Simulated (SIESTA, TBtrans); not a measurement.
# Transport through 17 atomic layers of GaAs(001), As-terminated, between Pd(100) leads (relaxed at zero bias, lead layers held), part 2 of 3

Which level of theory is enough for the transmission of 17 atomic layers of GaAs(001), As-terminated, between Pd(100) leads (relaxed at zero bias, lead layers held)? The current runs along the third cell vector; the first and last atoms are layers of the leads.

SIESTA 5.4.2 and TBtrans 5.4.2; PBE, numerical atomic orbitals (DZP), PseudoDojo norm-conserving files converted to PSML; other levels are named step by step (the session's first sound run).

So far. Step 2 (Relaxation with the leads held): The path lists 4 of the run's 5 geometries; the energy of the last one is missing from the table. From the first geometry to the last the energy changes by -0.479 eV. Step 3 (Bulk run of the lead): SIESTA lists orbital radii in bohr. The longest on the lead's atoms, 7.50 bohr, is 3.97 Å, so two such orbitals overlap up to 7.94 Å; the nearest atoms of layers two apart are 10.05 Å apart.

In doubt: a PseudoDojo file used here is known to give poor structures and forces, which bears on pressures, cells, forces and phonons.

**4. The junction at zero bias, case PBE, DZP, periodic**

This step: PBE, numerical atomic orbitals (DZP), PseudoDojo norm-conserving files converted to PSML; periodic run of the junction (SIESTA 5.4.2).

System of this step: 17 atomic layers of GaAs(001), As-terminated, between Pd(100) leads as built, then relaxed. The cell holds 43 atoms: 26 Pd, 9 As and 8 Ga. Cell: a = 3.940 Å, b = 3.940 Å, c = 50.856 Å, α = 90.0°, β = 90.0°, γ = 90.0°. Regions: left electrode layer, 8 atoms (8 Pd); scattering region, 27 atoms (10 Pd, 9 As and 8 Ga); right electrode layer, 8 atoms (8 Pd). The structure's axis is c.

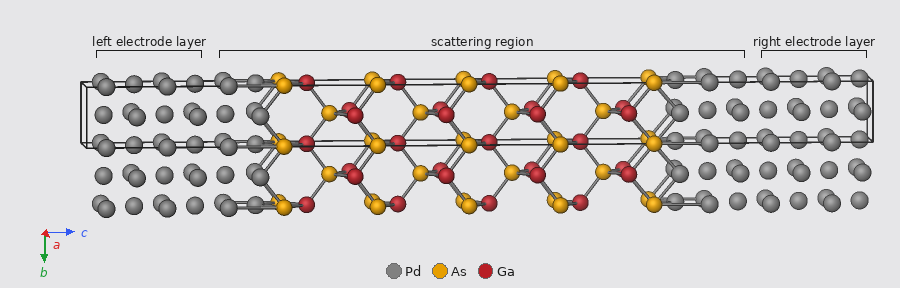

The cell of this step (palladium grey, arsenic orange, gallium red). 1×2×1 cells are drawn. Some periodic images of atoms are drawn too.

The junction runs as a periodic cell, and its Hamiltonian is saved for the transmission.

The input, DEV.fdf:

```
SystemLabel DEV
NumberOfAtoms 43
NumberOfSpecies 3
%block ChemicalSpeciesLabel
  1 46 Pd
  2 33 As
  3 31 Ga
%endblock ChemicalSpeciesLabel
LatticeConstant 1.0 Ang
%block LatticeVectors
  3.940000 0.000000 0.000000
  0.000000 3.940000 0.000000
  0.000000 0.000000 50.855540
%endblock LatticeVectors
AtomicCoordinatesFormat Ang
%block AtomicCoordinatesAndAtomicSpecies
  0.000000 0.000000 0.985000 1
  1.970000 1.970000 0.985000 1
  1.970000 0.000000 2.955000 1
  0.000000 1.970000 2.955000 1
  0.000000 0.000000 4.925000 1
  1.970000 1.970000 4.925000 1
  1.970000 0.000000 6.895000 1
  0.000000 1.970000 6.895000 1
  0.000000 0.000000 8.894210 1
  1.970000 1.970000 8.852105 1
  1.970000 0.000000 10.813673 1
  0.000000 1.970000 10.937970 1
  -0.000000 -0.000000 12.479235 2
  1.970000 0.000000 14.113512 3
  1.970000 1.970000 15.585759 2
  -0.000000 1.970000 17.070747 3
  0.000000 0.000000 18.536490 2
  1.970000 -0.000000 20.015099 3
  1.970000 1.970000 21.489060 2
  0.000000 1.970000 22.966864 3
  0.000000 0.000000 24.443767 2
  1.970000 0.000000 25.919736 3
  1.970000 1.970000 27.397528 2
  0.000000 1.970000 28.870452 3
  -0.000000 0.000000 30.348526 2
  1.970000 0.000000 31.814050 3
  1.970000 1.970000 33.298671 2
  -0.000000 1.970000 34.772305 3
  0.000000 -0.000000 36.405358 2
  1.970000 -0.000000 37.947898 1
  0.000000 1.970000 38.070890 1
  0.000000 0.000000 39.991727 1
  1.970000 1.970000 40.034839 1
  1.970000 -0.000000 41.998323 1
  0.000000 1.970000 41.985890 1
  0.000000 0.000000 43.960540 1
  1.970000 1.970000 43.960540 1
  1.970000 0.000000 45.930540 1
  0.000000 1.970000 45.930540 1
  0.000000 0.000000 47.900540 1
  1.970000 1.970000 47.900540 1
  1.970000 0.000000 49.870540 1
  0.000000 1.970000 49.870540 1
%endblock AtomicCoordinatesAndAtomicSpecies
XC.Functional GGA
XC.Authors PBE
PAO.BasisSize DZP
PAO.EnergyShift 0.01 Ry
PAO.SplitNorm 0.15
Mesh.Cutoff 300 Ry
ElectronicTemperature 300 K
Spin non-polarized
MaxSCFIterations 200
SCF.MustConverge true
SCF.DM.Tolerance 0.0001
SCF.H.Tolerance 0.001 eV
SCF.Mixer.Method Pulay
SCF.Mixer.Weight 0.05
SCF.Mixer.History 10
WriteMullikenPop 1
%block kgrid.MonkhorstPack
  8 0 0 0.0
  0 8 0 0.0
  0 0 2 0.0
%endblock kgrid.MonkhorstPack
%block TS.Elecs
  Left
  Right
%endblock TS.Elecs
%block TS.Elec.Left
  HS ELEC.TSHS
  DM-init bulk
  chemical-potential Left
  semi-inf-direction -A3
  electrode-position 1
  bulk true
  Eta 0.0001 eV
  Out-of-core false
  tbt.Out-of-core false
%endblock TS.Elec.Left
%block TS.Elec.Right
  HS ELEC.TSHS
  DM-init bulk
  chemical-potential Right
  semi-inf-direction +A3
  electrode-position end -1
  bulk true
  Eta 0.0001 eV
  Out-of-core false
  tbt.Out-of-core false
%endblock TS.Elec.Right
%block TS.ChemPots
  Left
  Right
%endblock TS.ChemPots
%block TS.ChemPot.Left
  mu V/2
  contour.eq
    begin
      C-Left
      T-Left
    end
%endblock TS.ChemPot.Left
%block TS.Contour.C-Left
  part circle
  from -110.0 eV + V/2 to -10 kT + V/2
  points 40
  method g-legendre
%endblock TS.Contour.C-Left
%block TS.Contour.T-Left
  part tail
  from prev to inf
  points 10
  method g-fermi
%endblock TS.Contour.T-Left
%block TS.ChemPot.Right
  mu -V/2
  contour.eq
    begin
      C-Right
      T-Right
    end
%endblock TS.ChemPot.Right
%block TS.Contour.C-Right
  part circle
  from -110.0 eV - V/2 to -10 kT - V/2
  points 40
  method g-legendre
%endblock TS.Contour.C-Right
%block TS.Contour.T-Right
  part tail
  from prev to inf
  points 10
  method g-fermi
%endblock TS.Contour.T-Right
TS.Elecs.Neglect.Principal true
TS.Contours.Eq.Pole 2.5 eV
%block TS.Contours.nEq
  neq
%endblock TS.Contours.nEq
%block TS.Contour.nEq.neq
  part line
  from -|V|/2 - 5 kT to |V|/2 + 5 kT
  delta 0.02 eV
  method mid-rule
%endblock TS.Contour.nEq.neq
Diag.ParallelOverK true
SaveElectrostaticPotential true
DM.UseSaveDM true
SolutionMethod diagon
TS.HS.Save true
```

The run is started by

```bash
$ OMP_NUM_THREADS=1 mpirun -n 4 siesta DEV.fdf > periodic.scf0.out
```

Output:

```text
[set-up: chosen lines alone; mixer, timer, moment and ruler lines and repeats of a warning are left out throughout]
                           *  WELCOME TO SIESTA  *
reinit: Reading from file DEV.fdf
reinit: System Label: DEV
Semicore shell(s) with  8 electrons included in the valence for Pd
Semicore shell(s) with 10 electrons included in the valence for As
Semicore shell(s) with 10 electrons included in the valence for Ga
# WARNING: This information might be incomplete!
siesta: System type = bulk
initatomlists: Number of atoms, orbitals, and projectors:     43   800   774
redata: Spin configuration                          = none
redata: Mesh Cutoff                                 =   300.0000 Ry
redata: Max. number of SCF Iter                     =      200
Total number of electrons:   707.000000
siesta: k-grid: Number of k-points = 77
Attempting to read DM from file... Failed...
InitMesh: MESH = 48 x 48 x 540 = 1244160
InitMesh: Mesh cutoff (required, used) =   300.000   311.611 Ry
[...]
iscf     Eharris(eV)        E_KS(eV)     FreeEng(eV)     dDmax    Ef(eV) dHmax(eV)
   scf:    1  -137290.818130  -138092.690166  -138092.817865  1.016155 -4.748992145.572936
   scf:    2   352647.904556    20628.573369    20628.491290  2.296369 -0.760548**********
   scf:    3  -129453.463377  -138188.095282  -138188.190245  2.312529 -4.405446127.967100
   scf:    4  -138345.336866  -138408.295839  -138408.415554  0.181431 -4.555321 37.910844
   scf:    5  -138356.337982  -138401.077256  -138401.199737  0.072403 -4.572871 47.831997
   scf:    6  -138349.523198  -138387.418568  -138387.540710  0.032319 -4.568616 61.177390
   scf:    7  -138433.111960  -138420.321086  -138420.445715  0.045243 -4.544846 36.144666
   scf:    8  -138447.022836  -138437.689794  -138437.819168  0.046337 -4.514691 14.843352
   scf:    9  -138437.005169  -138438.531316  -138438.664015  0.033218 -4.508625 14.413034
   scf:   10  -138441.726527  -138441.168906  -138441.304982  0.035190 -4.508019  6.432956
   scf:   11  -138442.055860  -138441.808109  -138441.944118  0.010368 -4.525084  3.784829
   scf:   12  -138442.027535  -138442.115247  -138442.252086  0.032487 -4.561920  1.575481
   scf:   13  -138442.115251  -138442.153703  -138442.290566  0.006387 -4.568367  1.409805
   scf:   14  -138442.108977  -138442.152601  -138442.289533  0.004344 -4.571780  1.438175
   scf:   15  -138442.192335  -138442.181326  -138442.318270  0.003286 -4.572005  0.915393
   scf:   16  -138442.223473  -138442.208259  -138442.345982  0.009624 -4.576480  0.722685
   scf:   17  -138442.231804  -138442.223313  -138442.361715  0.010571 -4.584069  0.491267
   scf:   18  -138442.224854  -138442.227802  -138442.366622  0.004401 -4.586461  0.211544
   scf:   19  -138442.229483  -138442.228902  -138442.367838  0.001412 -4.588795  0.121927
   scf:   20  -138442.224969  -138442.227992  -138442.366986  0.001056 -4.590530  0.272892
   scf:   21  -138442.229632  -138442.229521  -138442.368589  0.000755 -4.591321  0.070137
   scf:   22  -138442.229624  -138442.229649  -138442.368731  0.000449 -4.591609  0.063112
   scf:   23  -138442.229783  -138442.229754  -138442.368861  0.000438 -4.591610  0.047498
   scf:   24  -138442.229884  -138442.229841  -138442.368962  0.000523 -4.591638  0.038135
   scf:   25  -138442.229763  -138442.229822  -138442.368988  0.000586 -4.591866  0.035770
   scf:   26  -138442.229815  -138442.229836  -138442.369017  0.000228 -4.591875  0.018080
   scf:   27  -138442.229799  -138442.229821  -138442.369038  0.000455 -4.591541  0.013567
   scf:   28  -138442.229813  -138442.229817  -138442.369041  0.000045 -4.591502  0.009102
   scf:   29  -138442.229789  -138442.229805  -138442.369049  0.000185 -4.591032  0.014367
   scf:   30  -138442.229764  -138442.229789  -138442.369056  0.000191 -4.590514  0.012223
   scf:   31  -138442.229780  -138442.229785  -138442.369059  0.000084 -4.590291  0.003243
   scf:   32  -138442.229771  -138442.229779  -138442.369059  0.000048 -4.590200  0.005533
   scf:   33  -138442.229773  -138442.229776  -138442.369060  0.000018 -4.590157  0.004113
   scf:   34  -138442.229767  -138442.229772  -138442.369060  0.000024 -4.590114  0.004003
   scf:   35  -138442.229759  -138442.229766  -138442.369060  0.000037 -4.590022  0.003459
   scf:   36  -138442.229761  -138442.229763  -138442.369061  0.000013 -4.589986  0.002080
   scf:   37  -138442.229760  -138442.229762  -138442.369061  0.000015 -4.589949  0.001703
   scf:   38  -138442.229759  -138442.229761  -138442.369061  0.000010 -4.589934  0.000991
SCF Convergence by DM+H criterion
max |DM_out - DM_in|         :     0.0000102761
max |H_out - H_in|      (eV) :     0.0009909912
SCF cycle converged after 38 iterations
[...]
siesta: E_KS(eV) =          -138442.2298
[...]
Max    0.281322    constrained
[...]
siesta: Final energy (eV):
siesta:  Band Struct. =  -20829.764529
siesta:       Kinetic =   64470.278432
siesta:       Hartree =  343008.230224
siesta:         Edftu =       0.000000
siesta:       Eso     =       0.000000
siesta:    Ext. field =       0.000000
siesta:         Exch. =  -23959.926237
siesta:         Corr. =   -1384.990354
siesta:     Bulk bias =       0.000000
siesta:   Exch.-corr. =  -25344.916590
siesta:  Ion-electron = -752070.373077
siesta:       Ion-ion =  231494.551251
siesta:       Ekinion =       0.000000
siesta: D3 dispersion =       0.000000
siesta:         Total = -138442.229761
siesta:         Fermi =      -4.589934
[...]
WARNING: BASIS_ENTHALPY and BASIS_HARRIS_ENTHALPY files are deprecated. They will be removed in future releases.
[...]
Job completed
Job completed
```

Run time: 33 min. Hardware: 4 MPI ranks of Arm Neoverse V1, shared host; peak memory 2 GiB.

Numbers from this step:

```
free energy  : -138442.3691 eV
Fermi energy : -4.590 eV
orbitals     : 800
lead step    : 0.01210 eV
```

This run is periodic; the leads' self-energies come in only at the next step. Counted from each run's Fermi level, the end layer's on-site energies lie 0.012 eV from those of the bulk electrode, a small step on average.

**5. T(E) at 0 V, case PBE, DZP, periodic**

This step: PBE, numerical atomic orbitals (DZP), PseudoDojo norm-conserving files converted to PSML; Hamiltonian of the periodic cell between leads' self-energies (TBtrans 5.4.2).

T(E) comes from the Green function of the saved Hamiltonian with both leads attached, energy by energy.

The input, TBT.fdf:

```
TS.Voltage 0 eV
TBT.HS DEV.TSHS
%block TBT.k
  14 0 0 0.0
  0 14 0 0.0
  0 0 1 0.0
%endblock TBT.k
%block TBT.Contour.line
  from -1.02 eV to 1.02 eV
  delta 0.04 eV
  method mid-rule
%endblock TBT.Contour.line
TBT.T.Bulk true
TBT.DOS.Gf true
TBT.T.Eig 0
TBT.Elecs.Eta 0.0001 eV
%include DEV.fdf
```

The run is started by

```bash
$ OMP_NUM_THREADS=1 mpirun -n 4 tbtrans TBT.fdf > periodic.tbt0.out
```

Output:

```text
[set-up: chosen lines alone; mixer, timer, moment and ruler lines and repeats of a warning are left out throughout]
                           *  WELCOME TO TBtrans  *
reinit: Reading from file TBT.fdf
reinit: System Label: DEV
tbt: Number of transport k-points = 100
tbt: Electronic temperature (reference)             =  300.0000 K
tbt: No applied bias
tbt:           >> Electrodes <<
tbt: >> Left
tbt:   Chemical shift                               =    0.000000 eV
tbt:   Electronic temperature                       =  300.000000 K
tbt:   Electrode self-energy imaginary Eta          =  0.1000E-03 eV
tbt: >> Right
tbt:   Chemical shift                               =    0.000000 eV
tbt:   Electronic temperature                       =  300.000000 K
tbt:   Electrode self-energy imaginary Eta          =  0.1000E-03 eV
ts:              >> TBtrans contour <<
 Left principal cell is perfect!
 Right principal cell is perfect!
Region (27): [A]-device
  [ 9 -- 35 ]
  [ 1 -- 8 ]
  [ 9 -- 14 ]
  [ 36 -- 43 ]
  [ 29 -- 35 ]
Region (5): [TRI] device region
tbt: [memory] sum of electrode and sparse: 19.317 MB
tbt: Estimated file size of DEV.TBT.nc: 15.633 MB
[...]
Currents (ensure entire Fermi function window):
Left -> Right, V [V] / I [A]:  0.00000     V /  0.00000     A
Left -> Right, V [V] / P [W]:  0.00000     V /  0.00000     W
```

Run time: 9.3 min. Hardware: 4 MPI ranks; peak memory 0.26 GiB.

This step gave:

* transmission at the Fermi level: 0.008747
* open channels of the lead: 3.163
* conductance: 0.007477 G₀
* conductance per area: 3.73e12 S/m²

One spin. The transmission by energy, zero at the Fermi level:

| energy (eV) | transmission |
| --- | --- |
| -1.000 | 0.161 |
| -0.840 | 0.0457 |
| -0.680 | 0.0170 |
| -0.560 | 0.0404 |
| -0.520 | 0.0237 |
| -0.400 | 0.00686 |
| -0.240 | 0.00626 |
| -0.080 | 0.00744 |
| 0.000 | 0.00875 |
| 0.080 | 0.00743 |
| 0.200 | 0.0222 |
| 0.240 | 0.00428 |
| 0.400 | 0.00698 |
| 0.520 | 0.0115 |
| 0.680 | 0.0313 |
| 0.840 | 0.0627 |
| 1.000 | 0.104 |

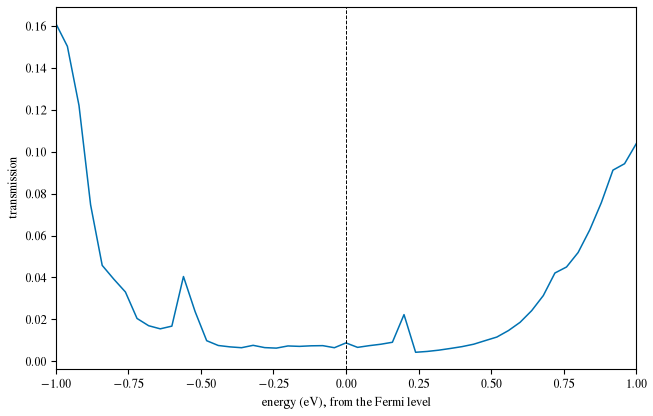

Transmission against energy.

At the mean Fermi level; k in fractions of b1, b2. Transmission by k, the first 40 of 100 rows:

```csv
k1,k2,weight,t
-0.4286,0,0.0102,0.02323
-0.3571,0,0.0102,0.006936
-0.2857,0,0.0102,0.00948
-0.2143,0,0.0102,0.00289
-0.1429,0,0.0102,0.01628
-0.07143,0,0.0102,0.06492
0,0,0.005102,0.4298
0.5,0,0.005102,0.01344
-0.4286,0.07143,0.0102,0.008322
-0.3571,0.07143,0.0102,0.002554
-0.2857,0.07143,0.0102,0.007001
-0.2143,0.07143,0.0102,0.002284
-0.1429,0.07143,0.0102,0.1078
-0.07143,0.07143,0.0102,0.02114
0,0.07143,0.0102,0.05706
0.07143,0.07143,0.0102,0.02114
0.1429,0.07143,0.0102,0.1078
0.2143,0.07143,0.0102,0.002284
0.2857,0.07143,0.0102,0.007001
0.3571,0.07143,0.0102,0.002554
0.4286,0.07143,0.0102,0.008322
0.5,0.07143,0.0102,0.004039
-0.4286,0.1429,0.0102,3.98e-5
-0.3571,0.1429,0.0102,1.26e-4
-0.2857,0.1429,0.0102,7.01e-5
-0.2143,0.1429,0.0102,0.001254
-0.1429,0.1429,0.0102,6.93e-4
-0.07143,0.1429,0.0102,0.01726
0,0.1429,0.0102,0.01624
0.07143,0.1429,0.0102,0.01726
0.1429,0.1429,0.0102,6.93e-4
0.2143,0.1429,0.0102,0.001254
0.2857,0.1429,0.0102,7.01e-5
0.3571,0.1429,0.0102,1.26e-4
0.4286,0.1429,0.0102,3.98e-5
0.5,0.1429,0.0102,1.91e-5
-0.4286,0.2143,0.0102,9.97e-7
-0.3571,0.2143,0.0102,4.64e-7
-0.2857,0.2143,0.0102,9.63e-6
-0.2143,0.2143,0.0102,5.36e-5
```

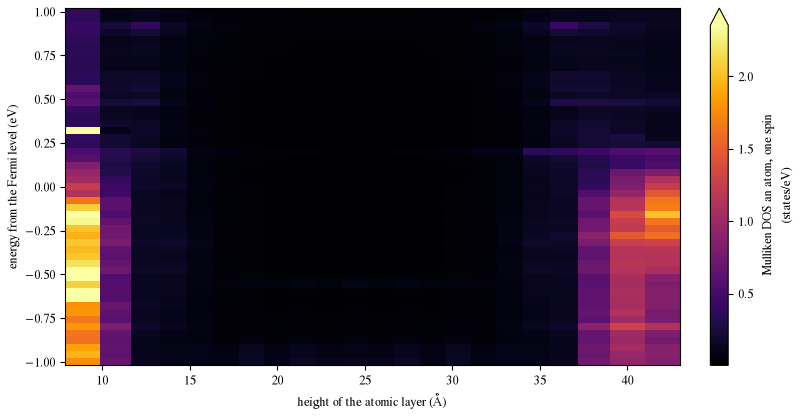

Mulliken DOS an atom, one spin over height of the atomic layer and energy from the Fermi level.

One spin. Open channels of the lead against energy, zero at the Fermi level:

```csv
energy (eV),open channels of the lead
-1.000,4.45
-0.880,4.36
-0.760,4.40
-0.640,4.51
-0.520,4.45
-0.400,4.77
-0.280,4.79
-0.160,4.95
-0.040,3.65
0.000,3.16
0.040,2.69
0.160,1.98
0.280,1.19
0.400,1.23
0.520,1.31
0.640,1.33
0.760,1.33
0.880,1.45
1.000,1.45
```

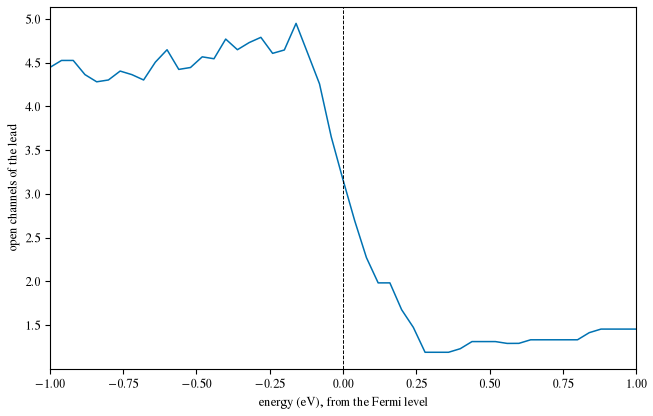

Open channels of the lead against energy.

One spin; device region. Density of states, device against energy, zero at the Fermi level; read off at these points:

```
energy (eV)  density of states, device (states/eV)
     -1.000                                   11.9
     -0.840                                   10.7
     -0.800                                   13.1
     -0.680                                   10.9
     -0.640                                   13.1
     -0.520                                   12.4
     -0.480                                   13.3
     -0.400                                   11.9
     -0.240                                   13.3
     -0.160                                   15.1
     -0.080                                   12.3
      0.000                                   9.34
      0.080                                   7.18
      0.240                                   3.11
      0.320                                   13.1
      0.400                                   2.43
      0.520                                   3.05
      0.680                                   2.34
      0.840                                   2.44
      1.000                                   2.66
```

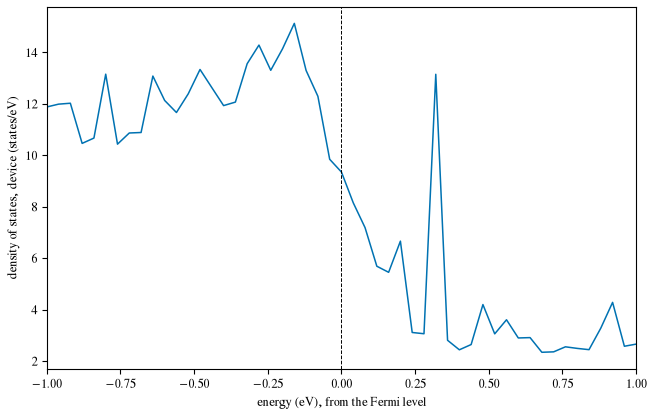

Density of states, device, plotted against energy.

The conductance is 0.00748 G0. That is a thermal mean; T at the Fermi level itself gives 0.00875 G0, and T(E) is not smooth near it. The layers next to the electrodes carry up to 3.2 times the density of states of their neighbours, as a mean over the energy window, which a clean join to the bulk electrodes would not give, so these densities of states aren't the junction's own. In two junctions of this kind that were run again with their own Hamiltonian in the electrode layers, the excess vanished and the conductance moved by 4 and 5 % (one of them with a smaller broadening too); single k-points can move more. By hand: With G0 = 2e²/h = 77.48 µS, G = 0.00748 × 77.48 µS = 0.579 µS, a resistance of 1.73 MΩ a cell. Per area that is a resistance of 0.268 Ω µm². The largest transmission lies at normal incidence, 0.43.

**6. Self-consistent junction, 0 V, case basis SZP**

This step: PBE, numerical atomic orbitals (SZP), PseudoDojo norm-conserving files converted to PSML; periodic run of the junction (SIESTA 5.4.2).

Changed here: basis SZP. A smaller basis is cheaper as a rule and a larger one more complete; the conductance shows what that is worth. The electrode was run again at this level first.

DEV.fdf, as its differences from that of step 4:

```diff
@@ -62,3 +62,3 @@
 XC.Authors PBE
-PAO.BasisSize DZP
+PAO.BasisSize SZP
 PAO.EnergyShift 0.01 Ry
@@ -93,3 +93,3 @@
   Eta 0.0001 eV
-  Out-of-core false
+  Out-of-core true
   tbt.Out-of-core false
@@ -104,3 +104,3 @@
   Eta 0.0001 eV
-  Out-of-core false
+  Out-of-core true
   tbt.Out-of-core false
```

The run is started by

```bash
$ OMP_NUM_THREADS=1 mpirun -n 4 siesta DEV.fdf > szp.scf0.out
```

Output:

```text
[...]
initatomlists: Number of atoms, orbitals, and projectors:     43   576   774
siesta: k-grid: Number of k-points = 77
Attempting to read DM from file... Failed...
InitMesh: MESH = 48 x 48 x 540 = 1244160
[...]
iscf     Eharris(eV)        E_KS(eV)     FreeEng(eV)     dDmax    Ef(eV) dHmax(eV)
[...]
scf:   34  -138429.705659  -138429.705663  -138429.846019  0.000030 -4.819845  0.004111
   scf:   35  -138429.705660  -138429.705662  -138429.846019  0.000013 -4.819864  0.002609
   scf:   36  -138429.705659  -138429.705660  -138429.846019  0.000014 -4.819842  0.002403
   scf:   37  -138429.705657  -138429.705659  -138429.846019  0.000019 -4.819793  0.000922
[...]
SCF Convergence by DM+H criterion
max |DM_out - DM_in|         :     0.0000193697
max |H_out - H_in|      (eV) :     0.0009220106
SCF cycle converged after 37 iterations
siesta:         Total = -138429.705659
siesta:         Fermi =      -4.819793
Job completed
```

Wall time 13 min (4 MPI ranks); peak memory 1.7 GiB.

Numbers from this step:

```
free energy  : -138429.8460 eV
Fermi energy : -4.820 eV
orbitals     : 576
lead step    : 0.01663 eV
```

Counted from each run's Fermi level, the end layer's on-site energies lie 0.017 eV from those of the bulk electrode, a small step on average. The largest force on an atom between the electrode layers is 0.38 eV/Å.

[end of part 2 of 3]

[Logs are printed without paths, hosts, clocks, repeated set-up lines and the standing remarks that a program may print on its own settings, such as how far it seeks lower states.]

[Hosts, paths, dates, database ids (printed as entryN), source tags and the programs' standing remarks are cut or masked in the printed files.]

[The hand estimate by Mott's formula is printed only where it lies within 25 % of the full integral.]
